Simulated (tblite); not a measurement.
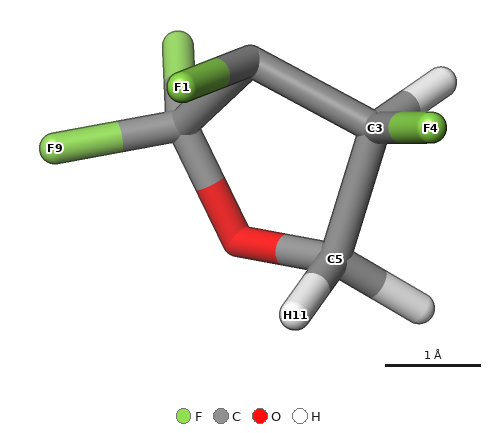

Fig. 1: The input geometry (stick view, seen at a tilt; atoms are numbered from 1 in the order of the input). Bond lengths as drawn: C–C 1.49 to 1.51 Å, C–F 1.37 to 1.39 Å, C–H 1.10 to 1.12 Å and C–O 1.38 Å.

Run report: C4H3F4O, geometry relaxation

- system: C4H3F4O, multiplicity 2
- method: GFN2-xTB geometry optimisation, gas phase (tblite 0.8.0)

It belongs to a series of runs on one base structure; here: H added to sp2 C.

Input file:
```
{"job": {"kind": "relax", "xc": "GFN2-xTB", "basis": "xTB"}, "charge": 0, "multiplicity": 2}
F      0.623100    -0.835500     1.742300
C      0.557500    -0.967400     0.360500
C     -0.830000    -0.730700    -0.138100
F     -1.770800    -1.276000     0.690600
C     -0.866800     0.778900    -0.158400
O      0.394900     1.188000    -0.533200
C      1.302500     0.198800    -0.225900
F      2.067700    -0.216700    -1.292800
F      2.200900     0.734300     0.695300
H     -0.963500    -1.173200    -1.132300
H     -1.060500     1.190100     0.855600
H     -1.654000     1.108800    -0.889700
```

The first line tells a small driver script what to run in tblite; the rest is the geometry in Å.

Machine: 1 CPU thread, shared host.

Command:
```bash
OMP_NUM_THREADS=1 python <driver script> task.json out
```

Output:
```
step      E/eV     max force
  0    -897.83088    2.307
  1    -898.05179    0.877
  2    -898.09646    0.733
  3    -898.14854    0.579
  4    -898.17330    0.388
  5    -898.18823    0.275
  6    -898.19799    0.294
  7    -898.20846    0.343
  8    -898.21840    0.293
  9    -898.22717    0.248
 10    -898.23422    0.222
 11    -898.24116    0.247
 12    -898.24844    0.245
 13    -898.25413    0.178
 14    -898.25783    0.187
 15    -898.26144    0.213
 16    -898.26633    0.221
 17    -898.27220    0.202
 18    -898.27792    0.222
 19    -898.28265    0.190
 20    -898.28708    0.218
 21    -898.29025    0.426
 22    -898.29567    0.218
 23    -898.30151    0.220
 24    -898.30893    0.245
 25    -898.31575    0.244
 26    -898.32626    0.366
 27    -898.33261    0.571
 28    -898.32465    1.038
 29    -898.34635    0.282
 30    -898.35202    0.290
 31    -898.37755    0.649
 32    -898.39096    0.324
 33    -898.40280    0.366
 34    -898.41186    0.238
 35    -898.42141    0.297
 36    -898.42726    0.227
 37    -898.43234    0.276
 38    -898.43771    0.159
 39    -898.43950    0.157
 40    -898.44137    0.092
 41    -898.44240    0.120
 42    -898.44339    0.091
 43    -898.44409    0.095
 44    -898.44470    0.107
 45    -898.44515    0.109
 46    -898.44563    0.078
 47    -898.44592    0.042
 48    -898.44612    0.034
 49    -898.44628    0.032
 50    -898.44641    0.034
 51    -898.44652    0.040
 52    -898.44664    0.047
 53    -898.44681    0.059
 54    -898.44704    0.060
 55    -898.44738    0.063
 56    -898.44791    0.075
 57    -898.44867    0.084
 58    -898.44978    0.096
 59    -898.45096    0.091
 60    -898.45194    0.129
 61    -898.45213    0.123
 62    -898.45283    0.054
 63    -898.45324    0.039
 64    -898.45374    0.039
 65    -898.45395    0.043
 66    -898.45413    0.037
 67    -898.45425    0.026
 68    -898.45434    0.012
 69    -898.45437    0.011
 70    -898.45438    0.011
 71    -898.45440    0.011
 72    -898.45441    0.010
 73    -898.45443    0.014
 74    -898.45446    0.016
 75    -898.45450    0.023
 76    -898.45457    0.029
 77    -898.45468    0.032
 78    -898.45482    0.032
 79    -898.45499    0.035
 80    -898.45528    0.046
 81    -898.45571    0.069
 82    -898.45626    0.070
 83    -898.45675    0.047
 84    -898.45701    0.027
 85    -898.45705    0.034
 86    -898.45714    0.024
 87    -898.45718    0.016
 88    -898.45722    0.008
```

Trajectory as extended XYZ (Å, eV, eV/Å), 18 of the 89 frames kept, from step=0 to step=88:
```
12
Properties=species:S:1:pos:R:3:forces:R:3 step=0 energy=-897.83088
F     0.6231   -0.8355    1.7423   -0.0240  -0.8000  -1.2380
C     0.5575   -0.9674    0.3605   -0.0860   0.9480   2.1020
C    -0.8300   -0.7307   -0.1381   -0.5570  -1.5270   0.3940
F    -1.7708   -1.2760    0.6906    0.0240   0.1480  -0.2350
C    -0.8668    0.7789   -0.1584   -1.9710   0.6840   0.1180
O     0.3949    1.1880   -0.5332    1.7040  -0.1990  -1.1010
C     1.3025    0.1988   -0.2259    1.6470   0.7390   0.2060
F     2.0677   -0.2167   -1.2928   -0.5870   0.7520   0.5690
F     2.2009    0.7343    0.6953   -0.5090  -0.6170  -1.0270
H    -0.9635   -1.1732   -1.1323   -0.0660   0.0130  -0.0490
H    -1.0605    1.1901    0.8556   -0.3350  -0.2970  -0.3100
H    -1.6540    1.1088   -0.8897    0.7590   0.1550   0.5710
12
Properties=species:S:1:pos:R:3:forces:R:3 step=5 energy=-898.18823
F     0.6340   -0.9298    1.7615    0.1060  -0.2540   0.0090
C     0.5434   -0.8941    0.4304    0.0300  -0.2560   0.0410
C    -0.8490   -0.7659   -0.1160   -0.0070   0.1460   0.0250
F    -1.8042   -1.2916    0.6912    0.0520   0.0710  -0.0960
C    -0.8864    0.7798   -0.1708   -0.1920   0.0890  -0.0570
O     0.4144    1.1639   -0.6175   -0.0660   0.0300   0.1800
C     1.3343    0.2308   -0.2082   -0.0250   0.0050   0.0030
F     2.0524   -0.1640   -1.2841    0.0070  -0.0980   0.0090
F     2.2409    0.7242    0.6561   -0.0240   0.2160  -0.0780
H    -0.9636   -1.1873   -1.1260    0.0740  -0.0950   0.1880
H    -1.0991    1.1711    0.8343    0.0740  -0.0020  -0.0720
H    -1.6157    1.1622   -0.8770   -0.0290   0.1470  -0.1520
12
Properties=species:S:1:pos:R:3:forces:R:3 step=10 energy=-898.23422
F     0.6745   -1.0491    1.7670    0.1040  -0.1300  -0.0980
C     0.5454   -0.9007    0.4487   -0.0610   0.1280  -0.0310
C    -0.8488   -0.7499   -0.1000   -0.0370  -0.0240  -0.0260
F    -1.8190   -1.2772    0.6838   -0.0180   0.0700   0.1220
C    -0.9099    0.7939   -0.1931    0.1550  -0.0200   0.0360
O     0.4066    1.1656   -0.6024   -0.0240   0.0680  -0.0640
C     1.3272    0.2345   -0.1931   -0.0690   0.0960  -0.0060
F     2.0392   -0.1756   -1.2734   -0.0600  -0.1100   0.0110
F     2.2429    0.7831    0.6230    0.0020   0.0070   0.1330
H    -0.9378   -1.2211   -1.0852    0.0310   0.0010  -0.1080
H    -1.1079    1.1779    0.8155   -0.1210   0.1010  -0.0430
H    -1.6112    1.2181   -0.9167    0.0970  -0.1860   0.0740
12
Properties=species:S:1:pos:R:3:forces:R:3 step=16 energy=-898.26633
F     0.7534   -1.2047    1.7259    0.0120  -0.0320  -0.0640
C     0.5387   -0.8761    0.4567    0.0700   0.0800  -0.0240
C    -0.8514   -0.7322   -0.0875    0.0740  -0.1000   0.1070
F    -1.8246   -1.2311    0.7105   -0.0670  -0.0230   0.0720
C    -0.9088    0.8039   -0.2039   -0.0100   0.0490  -0.0790
O     0.4009    1.1873   -0.6075    0.1160  -0.0540   0.0740
C     1.3131    0.2638   -0.1731    0.0830  -0.1410   0.0620
F     2.0121   -0.2093   -1.2469    0.0720   0.1690   0.0370
F     2.2373    0.8207    0.6343   -0.0880  -0.0740  -0.0740
H    -0.9233   -1.2315   -1.0666   -0.0980   0.0840   0.0250
H    -1.1515    1.2199    0.7809   -0.0090   0.0440   0.0210
H    -1.5948    1.1887   -0.9489   -0.1550  -0.0010  -0.1580
12
Properties=species:S:1:pos:R:3:forces:R:3 step=21 energy=-898.29025
F     0.8499   -1.3803    1.6566   -0.0870   0.1600  -0.3850
C     0.5413   -0.8595    0.4664   -0.0160  -0.2260   0.2540
C    -0.8525   -0.7160   -0.0429   -0.1360   0.1150  -0.0610
F    -1.8344   -1.1862    0.7694    0.1060   0.0170   0.0110
C    -0.9202    0.8209   -0.2368   -0.0390  -0.1000   0.0990
O     0.4096    1.1933   -0.5953   -0.1370  -0.0130   0.0010
C     1.3162    0.2678   -0.1477   -0.0310   0.0990  -0.0840
F     2.0356   -0.1781   -1.2213    0.0900   0.0130  -0.0370
F     2.2312    0.8285    0.6588    0.0440   0.0300   0.1290
H    -0.9601   -1.2047   -1.0266   -0.0500  -0.1290   0.1080
H    -1.2038    1.2823    0.7212    0.0070   0.0240  -0.1350
H    -1.6116    1.1314   -1.0279    0.2490   0.0110   0.0990
12
Properties=species:S:1:pos:R:3:forces:R:3 step=26 energy=-898.32626
F     0.9662   -1.5946    1.4706   -0.1690   0.1410  -0.2920
C     0.5339   -0.8559    0.4507    0.1410   0.0010   0.1170
C    -0.8824   -0.6915    0.0136    0.1590  -0.1590   0.0240
F    -1.8262   -1.1203    0.8910    0.0200   0.0370   0.1010
C    -0.9344    0.8204   -0.2569    0.1040   0.1250  -0.1310
O     0.4040    1.1979   -0.5698    0.1630   0.0590  -0.0780
C     1.3149    0.2858   -0.1265    0.0530  -0.0240   0.0820
F     2.1008   -0.1091   -1.1834   -0.1210   0.0440   0.1410
F     2.2007    0.8430    0.7346   -0.1200  -0.0470  -0.0240
H    -1.0470   -1.2335   -0.9348   -0.1170  -0.1230   0.0680
H    -1.2847    1.3951    0.6065   -0.0050  -0.1710   0.1240
H    -1.5448    1.0621   -1.1217   -0.1080   0.1150  -0.1310
12
Properties=species:S:1:pos:R:3:forces:R:3 step=31 energy=-898.37755
F     1.0448   -1.7913    1.2108   -0.2730   0.3960  -0.4360
C     0.5380   -0.8531    0.4008    0.0580  -0.3060   0.4090
C    -0.8934   -0.6787    0.0605   -0.1550  -0.0820  -0.1650
F    -1.7735   -1.0218    1.0631    0.2200   0.2900  -0.0560
C    -0.9281    0.8306   -0.3142   -0.1380  -0.1310  -0.0320
O     0.4225    1.2255   -0.5581   -0.0860  -0.0370   0.1410
C     1.3159    0.3156   -0.0917    0.0950   0.0230  -0.0100
F     2.1643   -0.0197   -1.1110    0.1040  -0.0250   0.0160
F     2.1371    0.8497    0.8483   -0.0200   0.0380  -0.0070
H    -1.1965   -1.3267   -0.7921    0.0610   0.1830   0.1180
H    -1.3564    1.4416    0.5020    0.1510  -0.3040  -0.1600
H    -1.4734    1.0276   -1.2445   -0.0170  -0.0450   0.1820
12
Properties=species:S:1:pos:R:3:forces:R:3 step=36 energy=-898.42726
F     1.0702   -1.8895    0.9825   -0.1170   0.0350  -0.1100
C     0.5362   -0.8624    0.3339    0.0810  -0.2100   0.0300
C    -0.9069   -0.6707    0.0675    0.1180   0.0070   0.1340
F    -1.6722   -0.8726    1.1983   -0.0980   0.0560   0.0770
C    -0.9322    0.8037   -0.3657    0.1680   0.0640   0.0260
O     0.4229    1.2410   -0.5251    0.0740   0.0150  -0.1220
C     1.3211    0.3359   -0.0660   -0.0490  -0.0680   0.0030
F     2.2446    0.0523   -1.0381   -0.0680   0.0950   0.0990
F     2.0713    0.8401    0.9533   -0.0180   0.0480  -0.0900
H    -1.3309   -1.3656   -0.6722    0.0630   0.0000  -0.0730
H    -1.3836    1.4141    0.4219   -0.1390  -0.0340   0.0000
H    -1.4393    0.9730   -1.3164   -0.0140  -0.0080   0.0240
12
Properties=species:S:1:pos:R:3:forces:R:3 step=41 energy=-898.44240
F     1.0841   -1.9735    0.8291   -0.0760   0.0580  -0.0730
C     0.5423   -0.8909    0.2897    0.0340   0.0440   0.0620
C    -0.9059   -0.6605    0.0996    0.0290   0.0060   0.0270
F    -1.6282   -0.7773    1.2800    0.0380  -0.0420  -0.0490
C    -0.9224    0.7980   -0.3855   -0.0550  -0.0170  -0.0160
O     0.4288    1.2418   -0.5234   -0.0300  -0.0250   0.0310
C     1.3195    0.3378   -0.0496    0.0520  -0.0080  -0.0130
F     2.2857    0.1102   -0.9844   -0.0100  -0.0250   0.0030
F     2.0240    0.8437    1.0070   -0.0840  -0.0380  -0.0200
H    -1.3860   -1.3699   -0.5933    0.0450   0.0270   0.0530
H    -1.4327    1.4173    0.3600    0.0390   0.0350  -0.0060
H    -1.4079    0.9228   -1.3554    0.0170  -0.0160   0.0000
12
Properties=species:S:1:pos:R:3:forces:R:3 step=47 energy=-898.44592
F     1.0788   -2.0073    0.7440    0.0110   0.0230  -0.0330
C     0.5437   -0.8918    0.2728   -0.0140  -0.0170   0.0310
C    -0.9038   -0.6526    0.1173   -0.0240   0.0170  -0.0130
F    -1.5946   -0.7489    1.3183    0.0070  -0.0090   0.0010
C    -0.9247    0.7946   -0.3956   -0.0050   0.0110  -0.0030
O     0.4272    1.2446   -0.5200    0.0120  -0.0270  -0.0060
C     1.3185    0.3408   -0.0460    0.0050  -0.0140   0.0220
F     2.3062    0.1319   -0.9582   -0.0180  -0.0020  -0.0010
F     1.9868    0.8359    1.0380    0.0290   0.0250   0.0170
H    -1.4038   -1.3734   -0.5451    0.0040  -0.0040  -0.0090
H    -1.4434    1.4333    0.3272    0.0060   0.0030  -0.0270
H    -1.3898    0.8922   -1.3788   -0.0130  -0.0070   0.0230
12
Properties=species:S:1:pos:R:3:forces:R:3 step=52 energy=-898.44664
F     1.0821   -2.0129    0.7259   -0.0100   0.0130  -0.0280
C     0.5421   -0.8906    0.2774    0.0130  -0.0140   0.0430
C    -0.9055   -0.6508    0.1199    0.0090  -0.0130   0.0060
F    -1.5909   -0.7475    1.3237   -0.0250   0.0030  -0.0090
C    -0.9252    0.7949   -0.3972    0.0030  -0.0090   0.0070
O     0.4277    1.2415   -0.5203   -0.0010   0.0200  -0.0060
C     1.3181    0.3403   -0.0395   -0.0050   0.0150  -0.0190
F     2.3042    0.1296   -0.9526    0.0200  -0.0130   0.0030
F     1.9865    0.8413    1.0424    0.0050   0.0030  -0.0060
H    -1.4030   -1.3744   -0.5420   -0.0070   0.0090   0.0070
H    -1.4438    1.4424    0.3165   -0.0060  -0.0130   0.0130
H    -1.3909    0.8854   -1.3801    0.0030   0.0010  -0.0110
12
Properties=species:S:1:pos:R:3:forces:R:3 step=57 energy=-898.44867
F     1.0855   -2.0300    0.6825    0.0040   0.0760  -0.0360
C     0.5424   -0.8725    0.3354   -0.0200  -0.0190   0.0210
C    -0.9015   -0.6511    0.1300   -0.0550   0.0640   0.0020
F    -1.6224   -0.7492    1.3127   -0.0190   0.0290  -0.0050
C    -0.9245    0.7908   -0.3993   -0.0210   0.0610  -0.0060
O     0.4284    1.2368   -0.5321    0.0110  -0.0460   0.0100
C     1.3189    0.3470   -0.0292    0.0270  -0.0400   0.0160
F     2.2983    0.0902   -0.9404   -0.0120   0.0370   0.0060
F     1.9996    0.8845    1.0274   -0.0210  -0.0220  -0.0400
H    -1.3807   -1.3778   -0.5402    0.0350  -0.0550  -0.0260
H    -1.4459    1.4450    0.3066    0.0320  -0.0170   0.0620
H    -1.3970    0.8856   -1.3796    0.0380  -0.0700  -0.0050
12
Properties=species:S:1:pos:R:3:forces:R:3 step=62 energy=-898.45283
F     1.0883   -2.0196    0.6707   -0.0080   0.0210  -0.0100
C     0.5343   -0.8438    0.4135    0.0150  -0.0370   0.0060
C    -0.9041   -0.6465    0.1353    0.0140  -0.0190   0.0080
F    -1.6809   -0.7675    1.2742   -0.0420   0.0320  -0.0090
C    -0.9250    0.7961   -0.3912    0.0040  -0.0390  -0.0050
O     0.4291    1.2257   -0.5486   -0.0040   0.0020  -0.0200
C     1.3186    0.3478   -0.0222   -0.0210   0.0160  -0.0060
F     2.2767    0.0336   -0.9389   -0.0140   0.0230  -0.0210
F     2.0239    0.9294    0.9875    0.0200  -0.0150   0.0450
H    -1.3228   -1.3842   -0.5672    0.0290  -0.0130   0.0210
H    -1.4320    1.4475    0.3278    0.0340   0.0110   0.0090
H    -1.4050    0.8808   -1.3669   -0.0260   0.0190  -0.0170
12
Properties=species:S:1:pos:R:3:forces:R:3 step=67 energy=-898.45425
F     1.0875   -2.0149    0.6739    0.0020   0.0120   0.0000
C     0.5324   -0.8345    0.4412    0.0130  -0.0100   0.0000
C    -0.9033   -0.6473    0.1370    0.0060  -0.0030   0.0000
F    -1.7093   -0.7685    1.2543   -0.0020   0.0080  -0.0110
C    -0.9251    0.7944   -0.3908    0.0040   0.0090   0.0020
O     0.4284    1.2205   -0.5586    0.0010   0.0010  -0.0010
C     1.3169    0.3492   -0.0212    0.0130   0.0020   0.0060
F     2.2646    0.0208   -0.9436    0.0130  -0.0060   0.0000
F     2.0339    0.9392    0.9766   -0.0200  -0.0090  -0.0060
H    -1.2930   -1.3932   -0.5724   -0.0070  -0.0160  -0.0020
H    -1.4171    1.4453    0.3394   -0.0050   0.0100  -0.0070
H    -1.4146    0.8883   -1.3618   -0.0170   0.0030   0.0190
12
Properties=species:S:1:pos:R:3:forces:R:3 step=72 energy=-898.45441
F     1.0893   -2.0145    0.6742    0.0030  -0.0040   0.0010
C     0.5331   -0.8357    0.4383   -0.0010   0.0010  -0.0050
C    -0.9028   -0.6479    0.1357   -0.0030   0.0050   0.0000
F    -1.7088   -0.7652    1.2533   -0.0020  -0.0050   0.0080
C    -0.9246    0.7948   -0.3907    0.0000  -0.0020  -0.0010
O     0.4290    1.2206   -0.5595   -0.0030  -0.0060  -0.0070
C     1.3175    0.3488   -0.0220   -0.0040  -0.0020  -0.0050
F     2.2673    0.0222   -0.9431    0.0040   0.0000   0.0070
F     2.0310    0.9368    0.9787   -0.0010   0.0050   0.0030
H    -1.2952   -1.3959   -0.5709    0.0030   0.0060  -0.0020
H    -1.4169    1.4460    0.3393    0.0070  -0.0010   0.0020
H    -1.4179    0.8894   -1.3594   -0.0020   0.0030   0.0000
12
Properties=species:S:1:pos:R:3:forces:R:3 step=78 energy=-898.45482
F     1.0916   -2.0101    0.6745   -0.0070  -0.0290   0.0100
C     0.5314   -0.8319    0.4455   -0.0010   0.0060   0.0150
C    -0.9038   -0.6476    0.1351    0.0100  -0.0130  -0.0030
F    -1.7178   -0.7736    1.2454    0.0090   0.0090  -0.0180
C    -0.9252    0.7961   -0.3892    0.0050   0.0020   0.0080
O     0.4295    1.2058   -0.5880    0.0040   0.0000  -0.0040
C     1.3166    0.3469   -0.0260    0.0040   0.0050   0.0060
F     2.2780    0.0073   -0.9278   -0.0070   0.0170  -0.0190
F     2.0185    0.9518    0.9746   -0.0220   0.0200  -0.0010
H    -1.2819   -1.3960   -0.5779   -0.0290  -0.0050  -0.0130
H    -1.3971    1.4478    0.3540    0.0220   0.0070   0.0090
H    -1.4388    0.9029   -1.3463    0.0120  -0.0180   0.0090
12
Properties=species:S:1:pos:R:3:forces:R:3 step=83 energy=-898.45675
F     1.0890   -2.0040    0.7223   -0.0180   0.0270  -0.0150
C     0.5306   -0.8344    0.4434    0.0040  -0.0230  -0.0010
C    -0.9034   -0.6551    0.1216   -0.0090   0.0170  -0.0310
F    -1.7277   -0.7971    1.2193   -0.0060  -0.0240  -0.0140
C    -0.9206    0.7987   -0.3788    0.0280   0.0020  -0.0070
O     0.4296    1.1627   -0.6662    0.0000  -0.0250   0.0170
C     1.3147    0.3399   -0.0451   -0.0080  -0.0070  -0.0040
F     2.3079   -0.0019   -0.9047   -0.0120   0.0200   0.0250
F     1.9646    0.9901    0.9655    0.0170   0.0120  -0.0160
H    -1.2736   -1.3880   -0.6149   -0.0030   0.0140   0.0450
H    -1.3200    1.4477    0.4091    0.0120  -0.0040  -0.0050
H    -1.4900    0.9406   -1.2975   -0.0050  -0.0090   0.0050
12
Properties=species:S:1:pos:R:3:forces:R:3 step=88 energy=-898.45722
F     1.0866   -2.0094    0.7035    0.0020   0.0040  -0.0010
C     0.5301   -0.8341    0.4478   -0.0020  -0.0050  -0.0020
C    -0.9040   -0.6541    0.1236   -0.0030  -0.0010  -0.0010
F    -1.7302   -0.7968    1.2195   -0.0030  -0.0030  -0.0040
C    -0.9184    0.7982   -0.3796    0.0020  -0.0010  -0.0010
O     0.4303    1.1497   -0.6837    0.0020   0.0050  -0.0010
C     1.3142    0.3395   -0.0447   -0.0020  -0.0010   0.0010
F     2.3178   -0.0028   -0.8887   -0.0010   0.0010   0.0010
F     1.9498    1.0061    0.9653    0.0020   0.0030   0.0000
H    -1.2727   -1.3894   -0.6096   -0.0030   0.0020   0.0070
H    -1.3036    1.4513    0.4118    0.0050  -0.0020   0.0000
H    -1.4987    0.9411   -1.2912    0.0020  -0.0030   0.0010
```

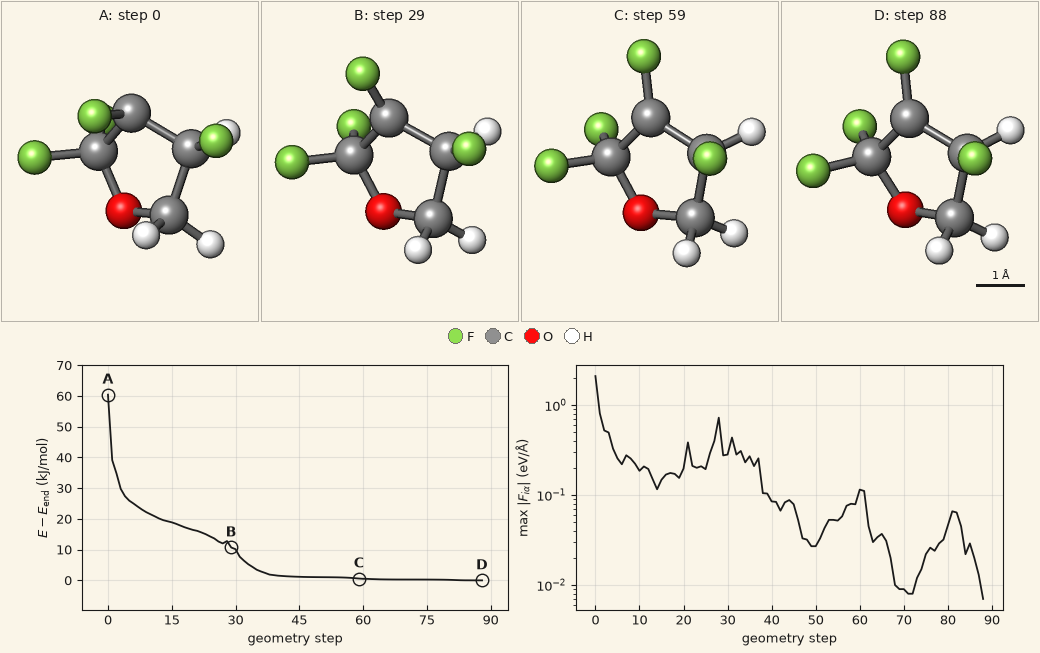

Fig. 2: Frames of the relaxation (ball-and-stick view, seen at a tilt) above the curves, on which the letters mark them (steps are counted from 0).

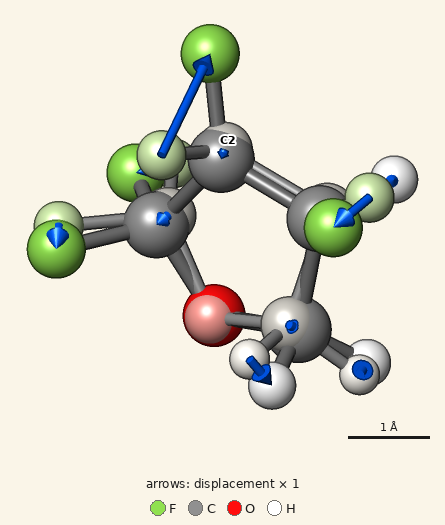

Fig. 3: Start (faint) and end (solid) with the displacements as blue arrows, at true length (ball-and-stick view, seen at a tilt). The two geometries are laid on each other by the best rigid fit. The largest move after the best rigid fit is that of F1, 1.72 Å. Largest moves by element: F 1.72 Å, H 0.61 Å, C 0.27 Å, O 0.12 Å. Distances before and after: F1–C2 1.390 → 1.325 Å, C5–O6 1.378 → 1.427 Å, C5–H12 1.124 → 1.090 Å, C3–C5 1.510 → 1.537 Å. Among the angles that change: F1–C2–C7 106.9° → 122.7°, F1–C2–C3 111.2° → 123.8°, C3–C2–C7 102.0° → 109.9°. Over 88 geometry steps the energy falls by 60.4 kJ/mol. The largest force component goes from 2.1 to 0.007 eV/Å. (Atoms are counted from 1 in the order of the input.)

Summary:

| quantity | value |
| --- | --- |
| outcome | converged |
| total energy | −898.4572 eV |
| wall time | 0.72 s |
| peak memory | 0.18 GiB |

Hardware used: one thread of Intel Xeon Platinum 8488C. The machine was shared with other jobs.
